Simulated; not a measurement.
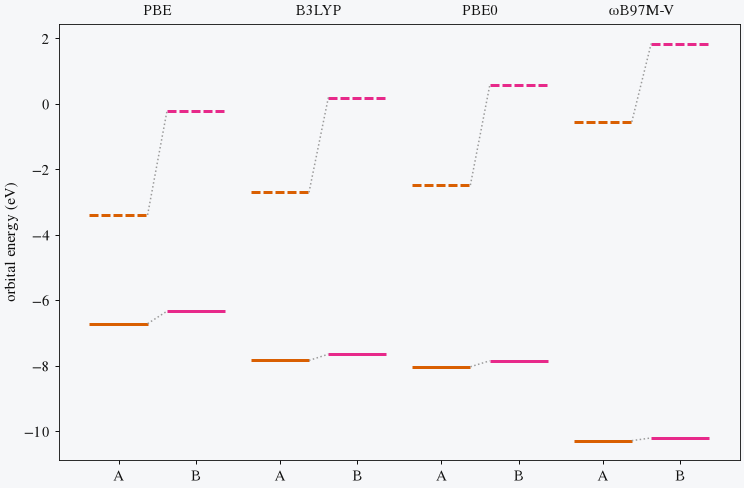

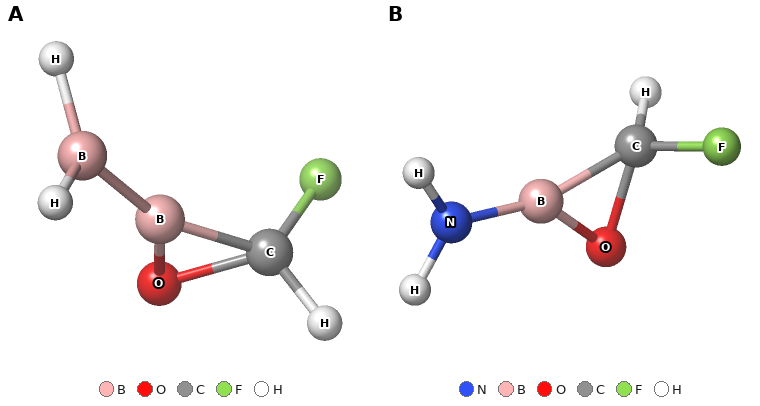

One change: A, CH₃B₂FO (SMILES BB1O[C@H]1F), becomes B, CH₃BFNO (SMILES NB1O[C@@H]1F). BH₂ on B is replaced by NH₂. HOMO (solid) and LUMO (dashed) computed in def2-TZVPP at PBE0-D4/def2-TZVP geometries, both minima by their frequencies, gas phase. Empty levels above zero depend strongly on the basis.

### What does the change do to HOMO and LUMO?

PBE: the HOMO rises by 0.38 eV, the LUMO rises by 3.17 eV, and the separation goes from 3.32 to 6.11 eV. B3LYP: the HOMO rises by 0.19 eV, the LUMO rises by 2.90 eV, and the separation goes from 5.13 to 7.84 eV. PBE0: the HOMO rises by 0.18 eV, the LUMO rises by 3.05 eV, and the separation goes from 5.55 to 8.42 eV. ωB97M-V: the HOMO rises by 0.08 eV, the LUMO rises by 2.39 eV, and the separation goes from 9.74 to 12.04 eV.

### Do the functionals agree on the effect?

They agree on the direction for both levels; the HOMO shift lies between 0.08 and 0.38 eV and the LUMO shift between 2.39 and 3.17 eV, while the separations themselves differ by up to 6.4 eV between functionals.
